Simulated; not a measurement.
# Stack of W2NS2 MXene under honeycomb AsN, shifted by two thirds of the diagonal in a perpendicular field

Wanted: the out-of-plane response of the stack of W2NS2 MXene under honeycomb AsN, shifted by two thirds of the diagonal. A positive field points along +c.

Program: an electronic-structure code. Level of theory: plane-wave DFT, RPBE-D3(BJ), built-in PAW. Results are calculated unless marked as measured.

## 1. The structure

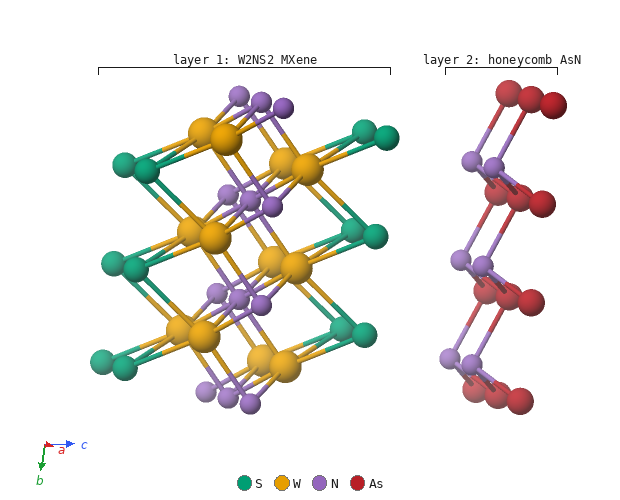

Start, viewed from the side, with the c axis across the page; sulfur teal, tungsten orange, nitrogen purple, arsenic red. 2×3×1 cells are drawn. Bonds to atoms that aren't drawn are left out. Some periodic images of atoms are drawn too.

The cell holds 7 atoms: 2 S, 2 W, 2 N and 1 As. Its edges and angles: a = 3.017 Å, b = 3.017 Å, c = 28.047 Å, α = 90.0°, β = 90.0°, γ = 120.0°. Regions: layer 1: W2NS2 MXene, 5 atoms (2 S, 2 W and 1 N); layer 2: honeycomb AsN, 2 atoms (1 N and 1 As). Vacuum lies along c.

## 2. Relaxing the slab

The starting cell is a guess, so the in-plane lattice and the atoms are relaxed first, with the slab cut off from its images along the normal. The program lengthens the vector along the normal by itself, so c and the volume that it reports differ from the typed ones.

Contents of input.yaml:

```yaml
crystal:
  lattice:
    - [3.016954, 0.0, 0.0]
    - [-1.508477, 2.612758806, 0.0]
    - [0.0, 0.0, 28.047209697]
  atoms:
    - { symbol: S, position: [0.3333333333, 0.6666666667, 0.3208875356] }
    - { symbol: W, position: [0.6666666667, 0.3333333333, 0.3844808176] }
    - { symbol: "N", position: [0.0, 0.0, 0.4274437628] }
    - { symbol: W, position: [0.3333333333, 0.6666666667, 0.470406708] }
    - { symbol: S, position: [0.6666666667, 0.3333333333, 0.53399999] }
    - { symbol: "N", position: [0.3333333333, 0.6666666667, 0.6445279189] }
    - { symbol: As, position: [0.0, 0.0, 0.6791124644] }
  periodic: [true, true, false]
kpoints:
  mp_grid: { grid: [12, 12, 1] }
hamiltonian:
  xc: rpbe
  dispersion: d3bj
scf:
  occupations: { method: fermi_dirac, width: 0.05 }
  convergence: { dr2_threshold: 1.0e-09 }
relax:
  f_tol: 0.004
  max_steps: 90
  cell: {}
output:
  write_potential: true
  write_density: true
  volumetric_format: npy
```

Command:

```bash
dft run input.yaml --threads 2 --pin off --max-ram 3072MiB --backend cpu --events-out ev --progress --plain --runs-dir out
```

Numbers of over 12 decimals in the logs are rounded to 6 here.

The log of the run:

```text
Warning: crystal.periodic: the lattice vector that does not repeat stood 0.000° off the slab's normal, 28.047 Å along it as the deck builds it. The run solves the slab on a vector along the normal, 43.894 Å long, with every atom where it was (on the deck's vector they left 18.00 Å outside them, and the widest stretch free of ions among them is 3.10 Å). A fractional position that the run reports is one of the run's ce [...]
Warning: relax.cell: scf.convergence.dr2_threshold = 1e-9 eV is looser than the 1.7417674637e-10 eV advised for a relaxation that steers and ends on the stress (1e-10 eV for each atom of the cell: 7, times the square of relax.cell.stress_2d_tol = 0.05 N/m over 20.0 Å (the atoms' height at the walk's start and 5 Å past either face), 2.494e-2 GPa, over a crystal's default 0.05). What an SCF threshold leaves in a stress goes as its square root, and in the free energy as the threshold itself, and one threshold admits the most on a small cell: [figures from the program's tests cut] Set scf.convergence.dr2_threshold to 1.7417674637e-10 eV or tighter. [rest of the remark cut]
crystal.periodic: the lattice vector that does not repeat stood 0.000° off the slab's normal, 28.047 Å along it as the deck builds it. The run solves the slab on a vector along the normal, 43.894 Å long, with every atom where it was (on the deck's vector they left 18.00 Å outside them, and the widest stretch free of ions among them is 3.10 Å). A fractional position that the run reports is one of the run's cell, which [...]
Engine: dft, aarch64-unknown-linux-gnu
Pseudopotentials: kind: paw
Pseudopotential: S, paw, valence charge 6, recommended cutoff 420 eV (normal), S.paw
Pseudopotential: W, paw, valence charge 14, recommended cutoff 420 eV (normal), W.paw
Pseudopotential: N, paw, valence charge 5, recommended cutoff 420 eV (normal), N.paw
Pseudopotential: As, paw, valence charge 15, recommended cutoff 420 eV (normal), As.paw
Functional definition: RPBE
  parameter kappa = 0.804
  parameter beta = 0.066725
  exchange = rpbe_x(kappa = kappa, mu = beta*pi^2/3)
  correlation = pbe_c(beta = beta)
Crystal: 7 atoms, lattice volume = 346.001 Å³
Basis set: ecut = 420 eV, 6639 PW (Γ), exchange–correlation on 48×48×600 points (8 copies of the dense FFT grid, shifted against one another)
Bands: 40, of which v1, the nominal top of the filled ones, is band 33 counted from 1 (32 counted from 0)
Symmetry: 6 space group operations
Space group: P3m1 (ITA 156), of the structure as read, at distance tolerance 7.0e-5 Å
k-points: 19 of 144 (time reversal used)
Non-local potential: S, projectors of the file, l = 0: 2, l = 1: 2, l = 2: 2
Non-local potential: W, projectors of the file, l = 0: 3, l = 1: 2, l = 2: 2, l = 3: 1
Non-local potential: N, projectors of the file, l = 0: 2, l = 1: 2, l = 2: 1
Non-local potential: As, projectors of the file, l = 0: 2, l = 1: 2, l = 2: 3, l = 3: 1
PAW form: soft (Blöchl's): semilocal exchange-correlation on the pseudo side does not see the compensation charge
PAW frozen core: S, regenerated for the run's functional, and the local potential with it (the file was generated under x = pbe(κ = 0.804, μ = 0.219515), c = pbe(β = 0.066725))
PAW frozen core: W, regenerated for the run's functional, and the local potential with it (the file was generated under x = pbe(κ = 0.804, μ = 0.219515), c = pbe(β = 0.066725))
PAW frozen core: N, regenerated for the run's functional, and the local potential with it (the file was generated under x = pbe(κ = 0.804, μ = 0.219515), c = pbe(β = 0.066725))
PAW frozen core: As, regenerated for the run's functional, and the local potential with it (the file was generated under x = pbe(κ = 0.804, μ = 0.219515), c = pbe(β = 0.066725))
PAW one-centre angular grid: S, 110 points (default); XC on 64 Gauss nodes
PAW one-centre angular grid: W, 590 points (default); XC on 64 Gauss nodes
PAW one-centre angular grid: N, 110 points (default); XC on 64 Gauss nodes
PAW one-centre angular grid: As, 590 points (default); XC on 64 Gauss nodes
Initial density: superposition of atomic densities (neutral atoms: chi_scale 0, normalization atom), corrected by the library's trained network
Initial wavefunctions: pseudopotential atomic-orbital guess
Functional: x = rpbe, c = pbe(β = 0.066725)
SCF iter   1: F=—  HF=-28251.615353 eV  |F-HF|=—  |Δ(HF+E_count)|=         —  Δρ=4.92e-3  dr2=9.56e-1  ethr=1.77e-3  ⟨swp⟩=13.5  Hψ=5481  notcnv=0  defer=1
preconditioner: auto → LDOS  [metal: Δε(μ)=0.040 eV  Ē_g=9.091 eV  σ=0.050 eV  W_gap=0.19  n_scr=28 (ndim 8)  ℏωp=12.5 eV  f_vac=0.685  D(μ)=3.61/eV (n_scr^D=18)  β→1.0]
SCF iter   2: F=—  HF=-28251.608184 eV  |F-HF|=—  |Δ(HF+E_count)|=   7.17e-3  Δρ=6.61e-3  dr2=5.38e0  ethr=1.47e-3  ⟨swp⟩=3.7  Hψ=1432  notcnv=0  defer=17  recentre
SCF iter   3: F=—  HF=-28251.578680 eV  |F-HF|=—  |Δ(HF+E_count)|=   2.95e-2  Δρ=2.90e-3  dr2=4.92e-1  ethr=1.47e-3  ⟨swp⟩=2.4  Hψ=1223  notcnv=0  defer=10
SCF iter   4: F=—  HF=-28251.556417 eV  |F-HF|=—  |Δ(HF+E_count)|=   2.23e-2  Δρ=1.27e-3  dr2=1.82e-1  ethr=7.57e-4  ⟨swp⟩=2.5  Hψ=1118  notcnv=0  defer=20
SCF iter   5: F=—  HF=-28251.547550 eV  |F-HF|=—  |Δ(HF+E_count)|=   8.87e-3  Δρ=1.60e-3  dr2=1.16e-1  ethr=2.81e-4  ⟨swp⟩=3.1  Hψ=1318  notcnv=0  defer=21
SCF iter   6: F=—  HF=-28251.543348 eV  |F-HF|=—  |Δ(HF+E_count)|=   4.20e-3  Δρ=8.59e-4  dr2=9.83e-2  ethr=1.79e-4  ⟨swp⟩=2.1  Hψ=967  notcnv=0  defer=20
SCF iter   7: F=—  HF=-28251.539736 eV  |F-HF|=—  |Δ(HF+E_count)|=   3.61e-3  Δρ=6.91e-4  dr2=7.92e-2  ethr=1.51e-4  ⟨swp⟩=1.7  Hψ=862  notcnv=0  defer=17
SCF iter   8: F=—  HF=-28251.551377 eV  |F-HF|=—  |Δ(HF+E_count)|=   1.16e-2  Δρ=8.98e-4  dr2=1.41e-1  ethr=1.22e-4  ⟨swp⟩=2.3  Hψ=881  notcnv=0  defer=16
SCF iter   9: F=—  HF=-28251.540591 eV  |F-HF|=—  |Δ(HF+E_count)|=   1.08e-2  Δρ=7.95e-4  dr2=8.44e-2  ethr=1.22e-4  ⟨swp⟩=1.7  Hψ=985  notcnv=0  defer=16
SCF iter  10: F=—  HF=-28251.537099 eV  |F-HF|=—  |Δ(HF+E_count)|=   3.49e-3  Δρ=8.82e-4  dr2=5.00e-2  ethr=1.22e-4  ⟨swp⟩=2.1  Hψ=889  notcnv=0  defer=16
SCF iter  11: F=—  HF=-28251.564431 eV  |F-HF|=—  |Δ(HF+E_count)|=   2.73e-2  Δρ=3.69e-3  dr2=1.83e0  ethr=7.69e-5  ⟨swp⟩=3.8  Hψ=1797  notcnv=0  defer=13  recentre
SCF iter  12: F=—  HF=-28251.546899 eV  |F-HF|=—  |Δ(HF+E_count)|=   1.75e-2  Δρ=8.72e-4  dr2=1.12e-1  ethr=7.69e-5  ⟨swp⟩=4.1  Hψ=1768  notcnv=0  defer=12
SCF iter  13: F=—  HF=-28251.545053 eV  |F-HF|=—  |Δ(HF+E_count)|=   1.85e-3  Δρ=8.25e-4  dr2=1.02e-1  ethr=7.69e-5  ⟨swp⟩=1.2  Hψ=935  notcnv=0  defer=12
[...]
SCF iter  10: F=-28252.547328 eV  HF=-28252.547328 eV  |F-HF|=6.81e-9  |Δ(HF+E_count)|=   4.47e-8  Δρ=3.76e-7  dr2=4.87e-10  ethr=1.54e-12  ⟨swp⟩=15.7  Hψ=7729  notcnv=0
SCF 3 converged in 10 iterations: F = -28252.547328 eV  dr2 = 4.87e-10
relax step   3: F+E_penalty+E_count = -28252.54732761 eV  Δ(F+E_penalty+E_count) = -2.104e-1 eV  max|allowed force component| = 4.225e-1 eV/Å  Δτ_max = 0.1915 Å  P = -1.626 N/m  Ω = 313.536 Å³  energy of the carried Pulay correction = +1.191e-2 eV  fix = [c, alpha, beta]  reactions: c -0.000 N/m  (10 SCF iters, accepted)
[...]
relax step   4: F+E_penalty+E_count = -28252.55716633 eV  Δ(F+E_penalty+E_count) = -9.839e-3 eV  max|allowed force component| = 6.401e-2 eV/Å  Δτ_max = 0.0505 Å  P = -0.801 N/m  Ω = 313.054 Å³  energy of the carried Pulay correction = +1.209e-2 eV  fix = [c, alpha, beta]  reactions: c -0.000 N/m  (10 SCF iters, accepted)
[...]
relax step   5: F+E_penalty+E_count = -28252.55809916 eV  Δ(F+E_penalty+E_count) = -9.328e-4 eV  max|allowed force component| = 2.769e-2 eV/Å  Δτ_max = 0.0229 Å  P = +0.524 N/m  Ω = 311.694 Å³  energy of the carried Pulay correction = +1.262e-2 eV  fix = [c, alpha, beta]  reactions: c +0.000 N/m  (9 SCF iters, accepted)
[...]
relax step   6: F+E_penalty+E_count = -28252.55812904 eV  Δ(F+E_penalty+E_count) = -2.988e-5 eV  max|allowed force component| = 4.101e-3 eV/Å  Δτ_max = 0.0056 Å  P = -0.009 N/m  Ω = 312.287 Å³  energy of the carried Pulay correction = +1.239e-2 eV  fix = [c, alpha, beta]  reactions: c -0.000 N/m  (7 SCF iters, accepted)
[...]
relax step   7: F+E_penalty+E_count = -28252.55813544 eV  Δ(F+E_penalty+E_count) = -6.408e-6 eV  max|allowed force component| = 1.539e-3 eV/Å  Δτ_max = 0.0002 Å  P = +0.000 N/m  Ω = 312.273 Å³  energy of the carried Pulay correction = +1.240e-2 eV  fix = [c, alpha, beta]  reactions: c +0.000 N/m  (5 SCF iters, accepted)
[...]
relax step   8: F+E_penalty+E_count = -28252.55081713 eV  Δ(F+E_penalty+E_count) = +7.318e-3 eV  max|allowed force component| = 1.576e-3 eV/Å  Δτ_max = 0.0000 Å  P = -0.181 N/m  Ω = 312.273 Å³  fix = [c, alpha, beta]  reactions: c -0.000 N/m  stress off target by 1.81e-1 N/m on what of the cell is left free  SCF on the basis re-selected at this cell (its energy is not comparable with the rows above)  (6 SCF iters)
[...]
relax step   9: F+E_penalty+E_count = -28252.55092716 eV  Δ(F+E_penalty+E_count) = -1.100e-4 eV  max|allowed force component| = 5.728e-4 eV/Å  Δτ_max = 0.0013 Å  P = -0.003 N/m  Ω = 312.060 Å³  energy of the carried Pulay correction = +8.144e-5 eV  fix = [c, alpha, beta]  reactions: c -0.000 N/m  (7 SCF iters, accepted)
iter 1 solved again at ethr=4.32e-7 eV; its pass at ethr=3.10e-3 eV (dr2=2.81e-4 eV) is discarded
SCF iter   1: F=—  HF=-28252.550952 eV  |F-HF|=—  |Δ(HF+E_count)|=         —  Δρ=1.83e-6  dr2=7.98e-9  ethr=4.32e-7  ⟨swp⟩=7.1  Hψ=9572  notcnv=0
eigensolver tolerance schedule: the retry pair's looser diagonalisation over-reported the residual by 35183.09 of it (diagonalisation noise at an unbounded share of the residual, at the tolerance the schedule requests for it); recorded, not acted on — ethr = c·dr2/N_el stays at c = 1.0e-1
SCF iter   2: F=—  HF=-28252.550856 eV  |F-HF|=—  |Δ(HF+E_count)|=   9.51e-5  Δρ=2.09e-6  dr2=3.03e-8  ethr=1.23e-11  ⟨swp⟩=8.7  Hψ=4421  notcnv=0
SCF iter   3: F=—  HF=-28252.550856 eV  |F-HF|=—  |Δ(HF+E_count)|=   3.38e-9  Δρ=1.04e-6  dr2=2.59e-9  ethr=1.23e-11  ⟨swp⟩=4.4  Hψ=1779  notcnv=0
SCF iter   4: F=—  HF=-28252.550856 eV  |F-HF|=—  |Δ(HF+E_count)|=   3.50e-9  Δρ=6.46e-7  dr2=1.33e-9  ethr=3.98e-12  ⟨swp⟩=3.5  Hψ=1354  notcnv=0
SCF iter   5: F=-28252.550856 eV  HF=-28252.550856 eV  |F-HF|=1.38e-10  |Δ(HF+E_count)|=  4.26e-10  Δρ=1.55e-7  dr2=1.52e-10  ethr=1.54e-12  ⟨swp⟩=20.8  Hψ=7688  notcnv=0
SCF 10 converged in 5 iterations: F = -28252.550856 eV  dr2 = 1.52e-10
relax step  10: F+E_penalty+E_count = -28252.55085648 eV  Δ(F+E_penalty+E_count) = +7.068e-5 eV  max|allowed force component| = 5.756e-4 eV/Å  Δτ_max = 0.0000 Å  P = -0.004 N/m  Ω = 312.060 Å³  fix = [c, alpha, beta]  reactions: c -0.000 N/m  stress off target by 4.03e-3 N/m on what of the cell is left free  SCF on the basis re-selected at this cell (its energy is not comparable with the rows above)  (5 SCF iters)
basis re-selected at this cell: Δ(F+E_penalty+E_count) = +7.068e-5 eV, ΔP = -0.001 N/m vs the last step (what re-selecting the basis moved, of the pressure what is left beyond the Pulay correction that the steps carried, after the strain that the cell walked since its last selection, with what the two solves' SCF thresholds leave and, on support functions, any second-order correction that the steps lacked; it is no m [...]
SCF converged after 5 iterations
Free energy (F): -28252.550856 eV
Harris-Foulkes:  -28252.550856 eV  (|F-HF|=1.38e-10)
Internal energy: -28252.537136 eV  (E = F + TS)
E sigma→0 (E₀):  -28252.543996 eV
Entropy (-TS):   -0.013721 eV (-1.960 meV/atom)
Fermi energy:    -4.184658 eV
--- Per-component energies (eV) ---
  E_band       = -1701.731481
  E_kinetic    = 1500.533067
  E_local      = -382413.662132  (includes V_loc(G=0)·N_el)
  E_nonlocal   = -522.703552
  E_hartree    = 190345.729912
  E_xc         = -935.988193
  E_vxc        = -893.910145  (∫ρ·V_xc dr)
  E_paw        = -20456.287486  (= ΣΔE_a)
  E_vpaw       = -63.449177  (= ΣTr[D̂ρ^β])
  E_aug_tail   = 0.000091  (compensation charges beyond the density's cutoff)
  E_ewald      = 184245.023613
  E_disp       = -14.803434  (pairwise vdW)
  E_core_change = -0.379021  (= ΣΔE_core)
  E_smearing   = -0.013721  (= −TS)
  E_closure    = -0.000000  (closes the sum)
  Σ components = -28252.550856   (vs F -28252.550856, Δ=0.00e0)
--- Forces (eV/Å), atoms counted from 1 ---
  atom   1  S      0.00000000    -0.00000000     0.00000484
  atom   2  W      0.00000000     0.00000000    -0.00009173
  atom   3  N      0.00000000     0.00000000    -0.00012256
  atom   4  W      0.00000000    -0.00000000    -0.00050017
  atom   5  S      0.00000000     0.00000000     0.00057516
  atom   6  N     -0.00000000     0.00000000    -0.00000906
  atom   7  As    -0.00000000     0.00000000     0.00014076
  max |Σ_I F_I| component: 2.76e-6 eV/Å
--- 2D stress c σ (N/m, compression-positive) ---
       -0.004030       0.000000      -0.000000
        0.000000      -0.004030       0.000000
       -0.000000       0.000000      -0.000000
  P = ½ c Tr σ = -0.0040 N/m
--- Band table (eV; the first three rows and the last of 19) ---
  k-point 0: bands = [... 29 lower, -4.9491, -4.6638, -4.6638, -4.5894, -4.5894, -3.6925, -3.6925, -2.7403, ... 3 higher]
  k-point 1: bands = [... 29 lower, -5.7435, -5.4626, -4.7495, -4.1859, -3.8924, -3.8246, -3.6512, -2.2806, ... 3 higher]
  k-point 2: bands = [... 29 lower, -6.0378, -5.9051, -5.3294, -4.4400, -4.0997, -3.3599, -2.8111, -1.7581, ... 3 higher]
  k-point 18: bands = [... 29 lower, -7.5327, -4.6303, -4.0857, -3.9784, -3.6542, -3.5541, -2.0816, -2.0726, ... 3 higher]
  the weakly bound empty levels are not read free of the cell's end (no_gap_told)
--- Relaxed structure (8 steps of the walk, 8 accepted, 2 SCFs on fresh bases) ---
  F+E_penalty+E_count = -28252.55085648 eV   max|allowed force component| = 5.756e-4 eV/Å   (the final SCF, on the basis selected at the relaxed cell)
  cell:  # Å, volume = 312.0600 Å³
    - [2.865161, 0.0, 0]
    - [-1.432581, 2.481303, 0]
    - [0, 0, 43.894419]
  atoms:
    - { symbol: S, position: [0.333333, 0.666667, 0.205207] }
    - { symbol: W, position: [0.666667, 0.333333, 0.243878] }
    - { symbol: N, position: [6.242693218629955e-17, -3.3231165362215487e-17, 0.275414] }
    - { symbol: W, position: [0.333333, 0.666667, 0.306891] }
    - { symbol: S, position: [0.666667, 0.333333, 0.345497] }
    - { symbol: N, position: [0.333333, 0.666667, 0.406074] }
    - { symbol: As, position: [4.7878487269067314e-17, -3.3231165362215443e-17, 0.428423] }
```

It took 7.3 min on 2 threads of Arm Neoverse N1, shared host; peak memory 0.67 GiB; 11 min of CPU time.

This run has no spin polarisation although its electron count is odd.

Relaxation path:

| step | energy less that of the first step (eV) | largest force component (eV/Å) | volume (Å³) |
| --- | --- | --- | --- |
| 1 | 0.0000 | 3.0703 | 346.00 |
| 2 | -0.8027 | 1.4889 | 317.78 |
| 3 | -1.0131 | 0.4225 | 313.54 |
| 4 | -1.0230 | 0.0640 | 313.05 |
| 5 | -1.0239 | 0.0277 | 311.69 |
| 6 | -1.0239 | 0.0041 | 312.29 |
| 7 | -1.0239 | 0.0015 | 312.27 |
| 8* | -1.0166 | 0.0016 | 312.27 |
| 9 | -1.0167 | 0.0006 | 312.06 |
| 10* | -1.0166 | 0.0006 | 312.06 |

Relaxation steps marked * repeat the geometry before them on a plane-wave basis chosen anew for their cell, so energy and pressure can jump there.

The run keeps the 6 symmetry operations that it works with, so distortions that break them were not tested.

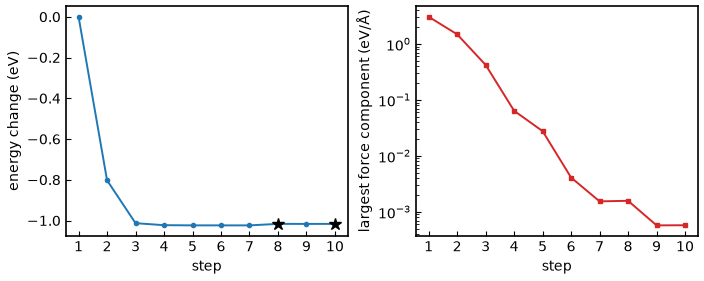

Energy and largest force along the relaxation. Stars mark steps on a basis chosen anew.

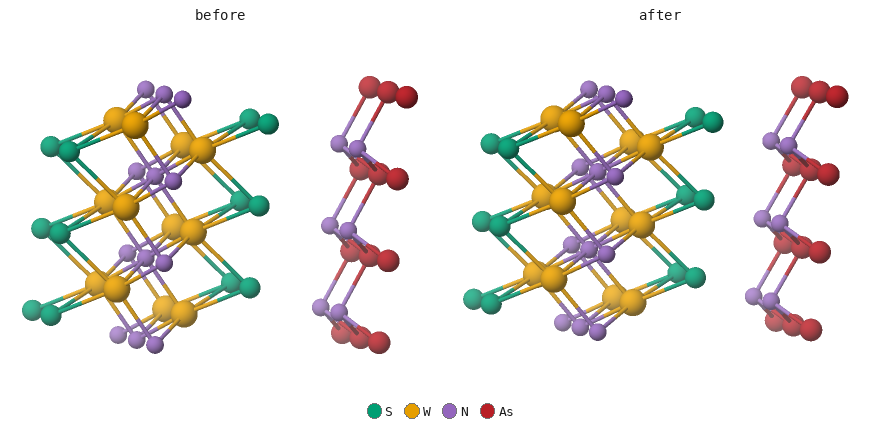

Before and after, at one scale. Bonds to atoms that aren't drawn are left out.

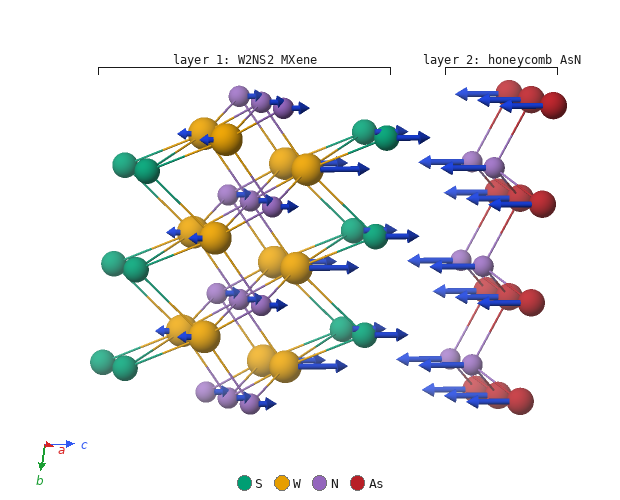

Displacements in the relaxation, exaggerated, measured against the changing cell; the longest in the cell stands for 0.28 Å. Bonds to atoms that aren't drawn are left out. 2×3×1 cells are drawn. Some periodic images of atoms are drawn too.

| cell as run | before | after | change |
| --- | --- | --- | --- |
| a (Å) | 3.017 | 2.865 | -5.0 % |
| b (Å) | 3.017 | 2.865 | -5.0 % |

The atoms that moved most (Å, along periodic axes as changes of fractional coordinates times the final cell, across vacuum about the mean position):

| atom | dx | dy | dz | length |
| --- | --- | --- | --- | --- |
| W4 | 0.000 | 0.000 | 0.277 | 0.277 |
| N6 | 0.000 | 0.000 | -0.253 | 0.253 |
| As7 | 0.000 | 0.000 | -0.242 | 0.242 |
| S5 | 0.000 | 0.000 | 0.188 | 0.188 |
| N3 | 0.000 | 0.000 | 0.101 | 0.101 |
| W2 | 0.000 | 0.000 | -0.079 | 0.079 |
| S1 | 0.000 | 0.000 | 0.007 | 0.007 |

Numbers from this step:

- energy at zero smearing: -28252.5440 eV

The lattice constant a goes from 3.017 to 2.865 Å.

[end of part 1 of 3]

[Logs are printed without paths, hosts, clocks, repeated set-up lines and the standing remarks that a program may print on its own settings, such as how far it seeks lower states.]

[Hosts, paths, dates, database ids (printed as entryN), source tags and the programs' standing remarks are cut or masked in the printed files.]

[Maps of the electrostatic potential energy from the program leave out the sawtooth potential of an applied field or a dipole correction, so their vacuum need not be flat; planar profiles and work functions include it.]
